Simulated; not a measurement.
# Se3S2: a trial structure relaxed

Where does Se3S2 go from the start given, anti-tetradymite type (R-3m, No. 166)?

Computed with an electronic-structure code (DFT PBE, scalar-relativistic, plane waves, PAW, unless a step's input says otherwise).

**1. The system as given**

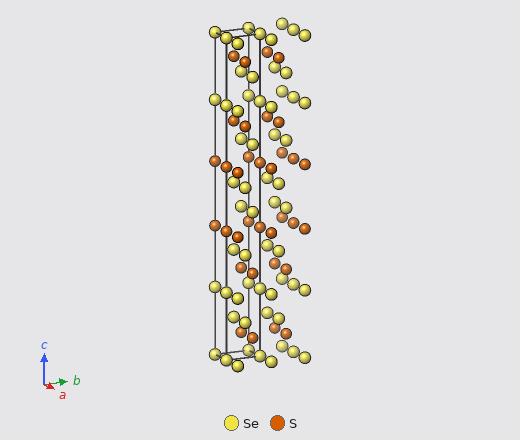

The starting structure, seen slightly off an axis (selenium yellow, sulfur orange). 2×2×1 cells are drawn. Atoms on the faces are drawn again on the opposite ones. The cell drawn here is the conventional one.

As a file:

```xyz
5
Lattice="1.9668 1.1356 9.1173 -1.9668 1.1356 9.1173 0.0000 -2.2711 9.1173" Properties=species:S:1:pos:R:3 pbc="T T T"
Se    0.0000    0.0000    0.0000
Se    0.0000    0.0000    5.7302
Se    0.0000    0.0000   21.6216
S     0.0000    0.0000   10.9407
S     0.0000    0.0000   16.4111
```

**2. Quick check of gap, pressure and forces**

Contents of input.yaml:

```yaml
crystal:
  lattice:
    - [1.9668334054, 1.135551796, 9.1172705211]
    - [-1.9668334054, 1.135551796, 9.1172705211]
    - [0.0, -2.271103592, 9.1172705211]
  atoms:
    - { symbol: Se, position: [0.0, 0.0, 0.0] }
    - { symbol: Se, position: [0.2095, 0.2095, 0.2095] }
    - { symbol: Se, position: [0.7905, 0.7905, 0.7905] }
    - { symbol: S, position: [0.4, 0.4, 0.4] }
    - { symbol: S, position: [0.6, 0.6, 0.6] }
basis:
  ecutwfc: 420
kpoints:
  mp_grid: { grid: [6, 6, 6] }
hamiltonian:
  xc: pbe
scf:
  occupations: { method: gaussian, width: 0.1 }
  lower_state_search: "off"
output:
  forces: true
  stress: true
  eigenvalues: true
```

Command:

```console
> dft run input.yaml --threads 1 --pin off --max-ram 2560MiB --backend cpu --events-out ev --progress --plain --runs-dir out
```

Standard output, cut to the lines that bear on the results:

```text
[...]
SCF converged after 6 iterations
Free energy (F): -18208.643104 eV
[...]
E sigma→0 (E₀):  -18208.632604 eV
Entropy (-TS):   -0.020998 eV (-4.200 meV/atom)
Fermi energy:    6.606166 eV
[...]
--- Forces (eV/Å), atoms counted from 1 ---
  atom   1  Se    -0.00000000     0.00000000     0.00000000
  atom   2  Se     0.00000000     0.00000000    -0.44500507
  atom   3  Se    -0.00000000    -0.00000000     0.44500507
  atom   4  S      0.00000000     0.00000000    -0.34171336
  atom   5  S      0.00000000    -0.00000000     0.34171336
[...]
--- Stress (GPa, compression-positive) ---
       -6.806440       0.000000      -0.000000
        0.000000      -6.806440      -0.000000
       -0.000000      -0.000000     -10.409906
  P = ⅓ Tr σ = -8.0076 GPa (-80.076 kbar)
--- Band table (eV; the first three rows and the last of 32) ---
[...]
```

It took 5.5 s on 1 thread of Arm Neoverse V2, shared host; peak memory 0.4 GiB.

Read-out: pressure -8.0 GPa, largest force 0.45 eV/Å, gap on this mesh none (metal). With stress or forces this large, a rough relaxation on a coarse mesh goes ahead of the careful one.

**3. Rough relaxation on the coarse mesh**

input.yaml: that of step 2 with these lines changed.

```diff
@@ -24 +24,6 @@
   eigenvalues: true
+relax:
+  adjacent_minimum: "off"
+  f_tol: 0.04
+  max_steps: 70
+  cell: { stress_tol: 0.4 }
```

Command:

```console
> dft run input.yaml --threads 1 --pin off --max-ram 2560MiB --backend cpu --events-out ev --progress --plain --runs-dir out
```

Standard output:

```text
Warning: RAYON_NUM_THREADS=1 ignored (pool sized by the plan → 1); use --threads N
basis.fft_grid_basis auto: the FFT boxes are laid along the combinations [[1, 0, -1], [0, 1, -1], [0, 0, 1]] of the cell's own vectors, 3.934, 3.934 and 9.396 Å long. The dense box has 27×27×64 points. Along the cell's own vectors, as sized, it would have 64×64×64, 5.62 times as many. Of the 12 symmetry operations that the crystal satisfies within crystal.symmetry.tolerance (time reversal apart; of a slab, those that keep its plane) the dense box along the cell's own vectors carries 12, and the one as laid loses 8 of those. basis.fft_grid_basis: typed keeps the cell's own vectors: state it where this run's energies or levels are differenced outside the engine with another run's, or held beside a run that keeps those vectors.
Engine: dft, aarch64-unknown-linux-gnu
Pseudopotentials: kind: paw
Pseudopotential: Se, paw, valence charge 16, recommended cutoff 420 eV (normal), Se.paw
Pseudopotential: S, paw, valence charge 6, recommended cutoff 420 eV (normal), S.paw
Functional definition: PBE
  parameter kappa = 0.804
  parameter beta = 0.06672455060314922
  exchange = pbe_x(kappa = kappa, mu = beta*pi^2/3)
  correlation = pbe_c(beta = beta)
Crystal: 5 atoms, lattice volume = 122.177 Å³
Basis set: ecut = 420 eV, 2431 PW (Γ), FFT grids on a1−a3, a2−a3, a3, exchange–correlation on 54×54×128 points (8 copies of the dense FFT grid, shifted against one another)
Bands: 36, of which v1, the nominal top of the filled ones, is band 30 counted from 1 (29 counted from 0)
Symmetry: 12 space group operations
Space group: R-3m (ITA 166), of the structure as read, at distance tolerance 5.0e-5 Å
k-points: 32 of 216
Non-local potential: Se, projectors of the file, l = 0: 2, l = 1: 2, l = 2: 3, l = 3: 1
Non-local potential: S, projectors of the file, l = 0: 2, l = 1: 2, l = 2: 2
PAW form: soft (Blöchl's): semilocal exchange-correlation on the pseudo side does not see the compensation charge
PAW one-centre angular grid: Se, 590 points (default); XC on 64 Gauss nodes
PAW one-centre angular grid: S, 110 points (default); XC on 64 Gauss nodes
Initial density: superposition of atomic densities (neutral atoms: chi_scale 0, normalization atom), corrected by the library's trained network
Initial wavefunctions: pseudopotential atomic-orbital guess
Functional: x = pbe(κ = 0.804, μ = 0.2195149727645171), c = pbe(β = 0.06672455060314922)
SCF iter   1: F=—  HF=-18208.650003 eV  |F-HF|=—  |Δ(HF+E_count)|=         —  Δρ=3.59e-3  dr2=3.32e-2  ethr=1.77e-3  ⟨swp⟩=6.9  Hψ=4378  notcnv=0
preconditioner: auto → LDOS  [metal: Δε(μ)=0.010 eV  Ē_g=8.066 eV  σ=0.100 eV  W_gap=0.06  n_scr=30 (ndim 8)  ℏωp=18.4 eV  f_vac=0.014  D(μ)=4.14/eV (n_scr^D=36)  β→1.0]
SCF iter   2: F=—  HF=-18208.643414 eV  |F-HF|=—  |Δ(HF+E_count)|=   6.59e-3  Δρ=8.03e-4  dr2=4.65e-3  ethr=5.53e-5  ⟨swp⟩=1.9  Hψ=1580  notcnv=0
SCF iter   3: F=—  HF=-18208.643150 eV  |F-HF|=—  |Δ(HF+E_count)|=   2.65e-4  Δρ=2.97e-4  dr2=2.55e-4  ethr=7.75e-6  ⟨swp⟩=1.0  Hψ=1134  notcnv=0
SCF iter   4: F=—  HF=-18208.643101 eV  |F-HF|=—  |Δ(HF+E_count)|=   4.84e-5  Δρ=1.03e-4  dr2=5.83e-5  ethr=4.26e-7  ⟨swp⟩=2.0  Hψ=1782  notcnv=0
SCF iter   5: F=—  HF=-18208.643104 eV  |F-HF|=—  |Δ(HF+E_count)|=   2.61e-6  Δρ=1.79e-5  dr2=1.23e-6  ethr=9.72e-8  ⟨swp⟩=2.0  Hψ=1367  notcnv=0
SCF iter   6: F=-18208.643104 eV  HF=-18208.643104 eV  |F-HF|=1.37e-8  |Δ(HF+E_count)|=   1.99e-7  Δρ=4.90e-6  dr2=4.05e-8  ethr=1.67e-10  ⟨swp⟩=6.9  Hψ=4985  notcnv=0
SCF 1 converged in 6 iterations: F = -18208.643104 eV  dr2 = 4.05e-8
relax step   1: F+E_penalty+E_count = -18208.64310360 eV  Δ(F+E_penalty+E_count) = +0.000e0 eV  max|allowed force component| = 4.450e-1 eV/Å  Δτ_max = 0.0000 Å  P = -8.008 GPa  Ω = 122.177 Å³  (6 SCF iters, dr2 threshold 1.00e-7 eV, accepted)
Crystal: 5 atoms, lattice volume = 109.411 Å³
Basis set: ecut = 420 eV, 2147 PW (Γ), FFT grids on a1−a3, a2−a3, a3, exchange–correlation on 54×54×128 points (8 copies of the dense FFT grid, shifted against one another)
Initial density: handed on by an earlier stage of this run
Initial wavefunctions: those handed on with the density
iter 1 solved again at ethr=1.66e-4 eV; its pass at ethr=3.10e-3 eV (dr2=9.94e-2 eV) is discarded
SCF iter   1: F=—  HF=-18209.337381 eV  |F-HF|=—  |Δ(HF+E_count)|=         —  Δρ=5.88e-3  dr2=9.87e-2  ethr=1.66e-4  ⟨swp⟩=1.0  Hψ=5480  notcnv=0
preconditioner: auto → Kerker (q_TF=auto, 2.468 Å⁻¹)  [metal: Δε(μ)=0.024 eV  Ē_g=8.563 eV  σ=0.100 eV  W_gap=0.14  n_scr=30 (ndim 8)  ℏωp=19.4 eV  f_vac=0.002  D(μ)=3.44/eV (n_scr^D=30)]
SCF iter   2: F=—  HF=-18209.329022 eV  |F-HF|=—  |Δ(HF+E_count)|=   8.36e-3  Δρ=3.61e-3  dr2=4.20e-2  ethr=1.64e-4  ⟨swp⟩=1.0  Hψ=1152  notcnv=0
SCF iter   3: F=—  HF=-18209.323879 eV  |F-HF|=—  |Δ(HF+E_count)|=   5.14e-3  Δρ=5.81e-4  dr2=1.53e-3  ethr=7.01e-5  ⟨swp⟩=1.4  Hψ=1179  notcnv=0
SCF iter   4: F=—  HF=-18209.323940 eV  |F-HF|=—  |Δ(HF+E_count)|=   6.17e-5  Δρ=3.06e-4  dr2=2.08e-4  ethr=2.54e-6  ⟨swp⟩=2.3  Hψ=2069  notcnv=0
SCF iter   5: F=—  HF=-18209.323910 eV  |F-HF|=—  |Δ(HF+E_count)|=   3.05e-5  Δρ=1.10e-4  dr2=3.87e-5  ethr=3.47e-7  ⟨swp⟩=2.0  Hψ=2089  notcnv=0
SCF iter   6: F=—  HF=-18209.323919 eV  |F-HF|=—  |Δ(HF+E_count)|=   8.77e-6  Δρ=3.58e-5  dr2=3.94e-6  ethr=6.46e-8  ⟨swp⟩=2.0  Hψ=1537  notcnv=0
SCF iter   7: F=-18209.323919 eV  HF=-18209.323919 eV  |F-HF|=1.96e-7  |Δ(HF+E_count)|=   6.93e-7  Δρ=1.33e-5  dr2=4.24e-7  ethr=8.33e-10  ⟨swp⟩=3.2  Hψ=4667  notcnv=0
SCF 2 converged in 7 iterations: F = -18209.323919 eV  dr2 = 4.24e-7
relax step   2: F+E_penalty+E_count = -18209.32391912 eV  Δ(F+E_penalty+E_count) = -6.808e-1 eV  max|allowed force component| = 8.417e-1 eV/Å  Δτ_max = 0.0870 Å  P = -4.312 GPa  Ω = 109.411 Å³  energy of the carried Pulay correction = +5.474e-4 eV  (7 SCF iters, dr2 threshold 5.00e-7 eV, accepted)
Crystal: 5 atoms, lattice volume = 100.348 Å³
Basis set: ecut = 420 eV, 1953 PW (Γ), FFT grids on a1−a3, a2−a3, a3, exchange–correlation on 54×54×128 points (8 copies of the dense FFT grid, shifted against one another)
iter 1 solved again at ethr=4.85e-4 eV; its pass at ethr=3.10e-3 eV (dr2=2.91e-1 eV) is discarded
SCF iter   1: F=—  HF=-18209.655127 eV  |F-HF|=—  |Δ(HF+E_count)|=         —  Δρ=1.06e-2  dr2=2.89e-1  ethr=4.85e-4  ⟨swp⟩=1.0  Hψ=5608  notcnv=0
preconditioner: auto → Kerker (q_TF=auto, 2.504 Å⁻¹)  [metal: Δε(μ)=0.039 eV  Ē_g=9.071 eV  σ=0.100 eV  W_gap=0.21  n_scr=30 (ndim 8)  ℏωp=20.3 eV  f_vac=0.000  D(μ)=4.41/eV (n_scr^D=42)]
SCF iter   2: F=—  HF=-18209.610908 eV  |F-HF|=—  |Δ(HF+E_count)|=   4.42e-2  Δρ=4.36e-3  dr2=5.47e-2  ethr=4.82e-4  ⟨swp⟩=2.0  Hψ=1248  notcnv=0  defer=1
SCF iter   3: F=—  HF=-18209.603407 eV  |F-HF|=—  |Δ(HF+E_count)|=   7.50e-3  Δρ=1.73e-3  dr2=6.95e-3  ethr=9.12e-5  ⟨swp⟩=2.8  Hψ=2112  notcnv=0  defer=1
SCF iter   4: F=—  HF=-18209.603020 eV  |F-HF|=—  |Δ(HF+E_count)|=   3.88e-4  Δρ=8.33e-4  dr2=1.75e-3  ethr=1.16e-5  ⟨swp⟩=2.6  Hψ=2104  notcnv=0  defer=1
SCF iter   5: F=—  HF=-18209.602835 eV  |F-HF|=—  |Δ(HF+E_count)|=   1.85e-4  Δρ=3.03e-4  dr2=2.00e-4  ethr=2.92e-6  ⟨swp⟩=3.0  Hψ=2219  notcnv=0  defer=1
SCF iter   6: F=—  HF=-18209.602878 eV  |F-HF|=—  |Δ(HF+E_count)|=   4.33e-5  Δρ=7.98e-5  dr2=1.20e-5  ethr=3.34e-7  ⟨swp⟩=2.0  Hψ=1669  notcnv=0  defer=1
SCF iter   7: F=—  HF=-18209.602880 eV  |F-HF|=—  |Δ(HF+E_count)|=   1.71e-6  Δρ=2.53e-5  dr2=2.00e-6  ethr=2.01e-8  ⟨swp⟩=2.0  Hψ=2121  notcnv=0  defer=1
SCF iter   8: F=-18209.602880 eV  HF=-18209.602880 eV  |F-HF|=1.13e-7  |Δ(HF+E_count)|=   3.41e-7  Δρ=1.11e-5  dr2=1.68e-7  ethr=8.33e-10  ⟨swp⟩=5.5  Hψ=4965  notcnv=0
SCF 3 converged in 8 iterations: F = -18209.602880 eV  dr2 = 1.68e-7
relax step   3: F+E_penalty+E_count = -18209.60287977 eV  Δ(F+E_penalty+E_count) = -2.790e-1 eV  max|allowed force component| = 4.846e-1 eV/Å  Δτ_max = 0.1971 Å  P = +1.691 GPa  Ω = 100.348 Å³  energy of the carried Pulay correction = +9.743e-4 eV  (8 SCF iters, dr2 threshold 5.00e-7 eV, accepted)
[... 12 lines left out ...]
relax step   4: F+E_penalty+E_count = -18209.65311798 eV  Δ(F+E_penalty+E_count) = -5.024e-2 eV  max|allowed force component| = 2.346e-1 eV/Å  Δτ_max = 0.0740 Å  P = -0.402 GPa  Ω = 102.799 Å³  energy of the carried Pulay correction = +8.555e-4 eV  (7 SCF iters, dr2 threshold 5.00e-7 eV, accepted)
[... 11 lines left out ...]
relax step   5: F+E_penalty+E_count = -18209.67177516 eV  Δ(F+E_penalty+E_count) = -1.866e-2 eV  max|allowed force component| = 1.892e-1 eV/Å  Δτ_max = 0.0162 Å  P = -0.039 GPa  Ω = 102.450 Å³  energy of the carried Pulay correction = +8.722e-4 eV  (6 SCF iters, dr2 threshold 5.00e-7 eV, accepted)
[... 11 lines left out ...]
relax step   6: F+E_penalty+E_count = -18209.67959131 eV  Δ(F+E_penalty+E_count) = -7.816e-3 eV  max|allowed force component| = 6.365e-2 eV/Å  Δτ_max = 0.0196 Å  P = +0.185 GPa  Ω = 102.252 Å³  energy of the carried Pulay correction = +8.818e-4 eV  (6 SCF iters, dr2 threshold 5.00e-7 eV, accepted)
[... 10 lines left out ...]
relax step   7: F+E_penalty+E_count = -18209.68030795 eV  Δ(F+E_penalty+E_count) = -7.166e-4 eV  max|allowed force component| = 6.666e-4 eV/Å  Δτ_max = 0.0087 Å  P = +0.038 GPa  Ω = 102.517 Å³  energy of the carried Pulay correction = +8.690e-4 eV  (6 SCF iters, dr2 threshold 2.53e-7 eV, accepted)
Basis set: ecut = 420 eV, 2017 PW (Γ), FFT grids on a1−a3, a2−a3, a3, exchange–correlation on 54×54×108 points (8 copies of the dense FFT grid, shifted against one another)
Initial wavefunctions: pseudopotential atomic-orbital guess (no wavefunctions were taken with the density)
iter 1 solved again at ethr=2.61e-8 eV; its pass at ethr=3.10e-3 eV (dr2=1.57e-5 eV) is discarded
SCF iter   1: F=—  HF=-18209.679392 eV  |F-HF|=—  |Δ(HF+E_count)|=         —  Δρ=6.92e-5  dr2=5.26e-7  ethr=2.61e-8  ⟨swp⟩=3.1  Hψ=7517  notcnv=0
preconditioner: auto → Kerker (q_TF=auto, 2.495 Å⁻¹)  [metal: Δε(μ)=0.045 eV  Ē_g=8.946 eV  σ=0.100 eV  W_gap=0.25  n_scr=30 (ndim 8)  ℏωp=20.1 eV  f_vac=0.003  D(μ)=2.66/eV (n_scr^D=22)]
SCF iter   2: F=—  HF=-18209.679376 eV  |F-HF|=—  |Δ(HF+E_count)|=   1.61e-5  Δρ=3.84e-5  dr2=2.69e-7  ethr=8.76e-10  ⟨swp⟩=2.0  Hψ=2120  notcnv=0
SCF iter   3: F=—  HF=-18209.679376 eV  |F-HF|=—  |Δ(HF+E_count)|=   7.34e-7  Δρ=1.38e-5  dr2=5.42e-8  ethr=4.48e-10  ⟨swp⟩=2.1  Hψ=1623  notcnv=0
SCF iter   4: F=—  HF=-18209.679377 eV  |F-HF|=—  |Δ(HF+E_count)|=   7.97e-8  Δρ=1.59e-6  dr2=4.42e-9  ethr=9.03e-11  ⟨swp⟩=2.0  Hψ=1506  notcnv=0
iter 5 did not close the SCF: its close was put off for the readings that it lacked (scf_convergence_deferred on its scf_iter line)
SCF iter   5: F=-18209.679377 eV  HF=-18209.679377 eV  |F-HF|=3.20e-10  |Δ(HF+E_count)|=  4.11e-10  Δρ=4.05e-7  dr2=7.00e-10  ethr=7.36e-12  ⟨swp⟩=2.7  Hψ=2116  notcnv=0
SCF iter   6: F=-18209.679377 eV  HF=-18209.679377 eV  |F-HF|=2.58e-10  |Δ(HF+E_count)|=  1.06e-10  Δρ=2.02e-7  dr2=2.24e-10  ethr=1.17e-12  ⟨swp⟩=2.0  Hψ=3611  notcnv=0
SCF 8 converged in 6 iterations: F = -18209.679377 eV  dr2 = 2.24e-10
relax step   8: F+E_penalty+E_count = -18209.67937657 eV  Δ(F+E_penalty+E_count) = +9.314e-4 eV  max|allowed force component| = 5.969e-4 eV/Å  Δτ_max = 0.0000 Å  P = +0.041 GPa  Ω = 102.517 Å³  stress off target by 4.57e-2 GPa  SCF on the basis re-selected at this cell (its energy is not comparable with the rows above)  (6 SCF iters)
basis re-selected at this cell: Δ(F+E_penalty+E_count) = +9.314e-4 eV, ΔP = +0.003 GPa vs the last step (what re-selecting the basis moved, of the pressure what is left beyond the Pulay correction that the steps carried, after the strain that the cell walked since its last selection, with what the two solves' SCF thresholds leave and, on support functions, any second-order correction that the steps lacked; it is no measure of the basis error at this ecutwfc). The dense FFT grid was sized anew with the basis: this SCF ran on 27×27×54 points, the steps before it on 27×27×64, so part of this shift can come from that change (see relax.cell in the input reference). This SCF's stress stands 4.57e-2 GPa from its target on what of the cell is left free (relax.cell.stress_tol is 4.00e-1 GPa) and its largest allowed force component is 5.97e-4 eV/Å (relax.f_tol is 4.00e-2 eV/Å): within both
SCF converged after 6 iterations
Free energy (F): -18209.679377 eV
Harris-Foulkes:  -18209.679377 eV  (|F-HF|=2.58e-10)
Internal energy: -18209.666095 eV  (E = F + TS)
E sigma→0 (E₀):  -18209.672736 eV
Entropy (-TS):   -0.013282 eV (-2.656 meV/atom)
Fermi energy:    9.294490 eV
--- Per-component energies (eV) ---
  E_band       = -1108.248579
  E_kinetic    = 557.283062
  E_local      = -7384.901152  (includes V_loc(G=0)·N_el)
  E_nonlocal   = -1722.303406
  E_hartree    = 3632.847158
  E_xc         = -502.481111
  E_vxc        = -463.746527  (∫ρ·V_xc dr)
  E_paw        = -6937.650377  (= ΣΔE_a)
  E_vpaw       = 639.726970  (= ΣTr[D̂ρ^β])
  E_aug_tail   = -0.001751  (compensation charges beyond the density's cutoff)
  E_ewald      = -5852.458519
  E_smearing   = -0.013282  (= −TS)
  E_closure    = 0.000000  (closes the sum)
  Σ components = -18209.679377   (vs F -18209.679377, Δ=0.00e0)
--- Forces (eV/Å), atoms counted from 1 ---
  atom   1  Se     0.00000000     0.00000000    -0.00000000
  atom   2  Se    -0.00000000    -0.00000000     0.00041295
  atom   3  Se     0.00000000     0.00000000    -0.00041295
  atom   4  S     -0.00000000    -0.00000000     0.00059688
  atom   5  S      0.00000000     0.00000000    -0.00059688
  max |Σ_I F_I| component: 1.08e-19 eV/Å
--- Stress (GPa, compression-positive) ---
        0.045658       0.000000      -0.000000
        0.000000       0.045658       0.000000
       -0.000000       0.000000       0.031575
  P = ⅓ Tr σ = 0.0410 GPa (0.410 kbar)
--- Band table (eV; the first three rows and the last of 32) ---
  k-point 0: bands = ["-39.5902", "-39.5902", "-39.5706", "-39.5706", "-39.5668", "-39.4405", "-39.4405", "-39.4354", "-39.4354", "-39.4321", "-39.4265", "-39.4265", "-39.4236", "-39.4146", "-39.4146", "-7.0549", "-5.4925", "-4.9382", "-1.2349", "-1.0355", "5.7147", "5.7147", "5.8989", "5.8989", "6.1369", "6.3722", "7.3544", "7.3544", "7.8117", "7.8191", "7.8191", "7.8978", "10.5529", "10.7332", "10.7332", "15.3226"]
  k-point 1: bands = ["-39.5902", "-39.5901", "-39.5706", "-39.5706", "-39.5668", "-39.4404", "-39.4390", "-39.4352", "-39.4347", "-39.4317", "-39.4270", "-39.4265", "-39.4239", "-39.4161", "-39.4146", "-6.7701", "-5.3473", "-4.6787", "-1.7554", "-1.2656", "4.6268", "4.8483", "4.9680", "5.2196", "6.0077", "6.1939", "6.6814", "7.1041", "8.0060", "9.4227", "9.4945", "9.6261", "10.1522", "10.1697", "10.7078", "13.8133"]
  k-point 2: bands = ["-39.5902", "-39.5899", "-39.5707", "-39.5706", "-39.5667", "-39.4401", "-39.4360", "-39.4341", "-39.4329", "-39.4306", "-39.4285", "-39.4270", "-39.4246", "-39.4201", "-39.4148", "-5.9409", "-4.9985", "-3.9750", "-3.0732", "-1.9723", "2.7837", "4.4366", "4.6053", "4.6968", "4.9579", "5.1463", "7.2834", "7.3950", "7.8400", "9.1618", "9.2435", "10.2578", "11.2921", "11.2980", "12.5936", "13.0845"]
  k-point 31: bands = ["-39.5902", "-39.5902", "-39.5706", "-39.5706", "-39.5668", "-39.4405", "-39.4405", "-39.4354", "-39.4354", "-39.4321", "-39.4265", "-39.4265", "-39.4236", "-39.4146", "-39.4146", "-6.5939", "-6.5878", "-3.2209", "-3.1696", "-0.1448", "5.6653", "5.6653", "5.9875", "6.3198", "6.3198", "6.4014", "6.4014", "6.6806", "6.9369", "9.3959", "9.4351", "9.4351", "9.4402", "9.4402", "9.5375", "15.0155"]
--- Relaxed structure (7 steps of the walk, 7 accepted, 1 SCFs on fresh bases) ---
  F+E_penalty+E_count = -18209.67937657 eV   max|allowed force component| = 5.969e-4 eV/Å   (the final SCF, on the basis selected at the relaxed cell)
  cell:  # Å, volume = 102.5173 Å³
    - [1.9532235853460118, 1.1276941627870465, 7.757154447180117]
    - [-1.9532235853460118, 1.1276941627870465, 7.757154447180117]
    - [1.0249326315657577e-32, -2.255388325574093, 7.757154447180117]
  atoms:
    - { symbol: Se, position: [-2.8540177764202694e-20, -2.854017776420161e-20, -2.8540177764203976e-20] }
    - { symbol: Se, position: [0.20045565989361983, 0.20045565989361983, 0.20045565989361983] }
    - { symbol: Se, position: [0.7995443401063802, 0.7995443401063802, 0.7995443401063802] }
    - { symbol: S, position: [0.3971564046827277, 0.3971564046827277, 0.3971564046827277] }
    - { symbol: S, position: [0.6028435953172723, 0.6028435953172723, 0.6028435953172723] }
```

Wall time 52 s (1 thread of Arm Neoverse V2, shared host); peak memory 0.42 GiB.

Relaxation path:

```csv
step,energy from step 1 (eV/cell),largest force component (eV/Å),pressure (GPa),volume (Å³)
1,0.0000,0.4450,-8.01,122.18
2,-0.6808,0.8417,-4.31,109.41
3,-0.9598,0.4846,1.69,100.35
4,-1.0100,0.2346,-0.40,102.80
5,-1.0287,0.1892,-0.04,102.45
6,-1.0365,0.0636,0.18,102.25
7,-1.0372,0.0007,0.04,102.52
8,-1.0363,0.0006,0.04,102.52
```

Step 1 is the start. Step 8 repeats the geometry before it on a plane-wave basis chosen anew for that cell, so its energy need not be comparable with the rows above.

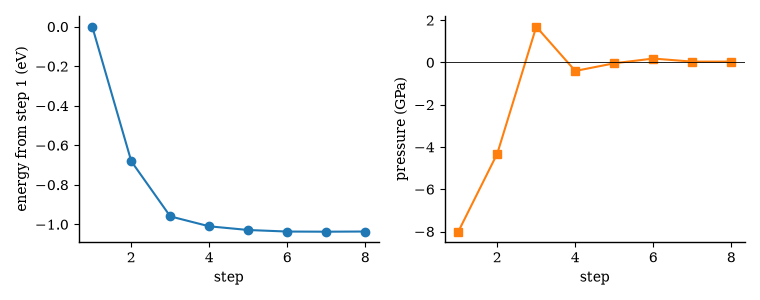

Energy and pressure along the relaxation.

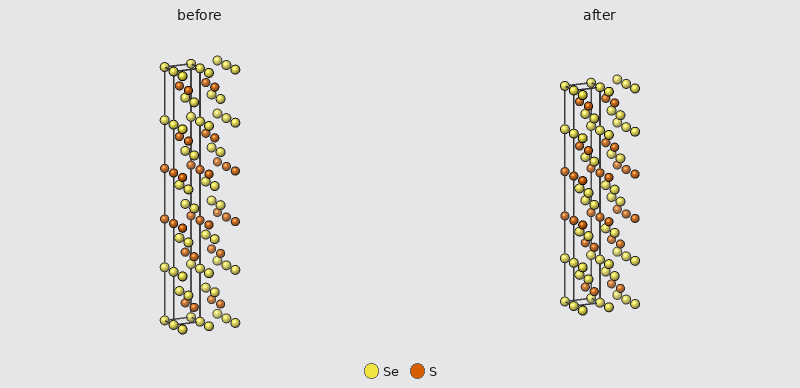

Before and after, at one scale.

Lengths and angles in the start's conventional setting:

|  | before | after | change |
| --- | --- | --- | --- |
| a (Å) | 3.934 | 3.906 | -0.7 % |
| b (Å) | 3.934 | 3.906 | -0.7 % |
| c (Å) | 27.352 | 23.271 | -14.9 % |
| volume (Å³/atom) | 24.44 | 20.50 | -16.1 % |
| shortest distance (Å) | 2.757 | 2.701 | -2.1 % |
| space group (0.01 Å) | R-3m | R-3m | same |

Forces and stress were held to the start's 12 operations: a distortion of lower symmetry was not tested.

(Part 1 of 2 ends here.)
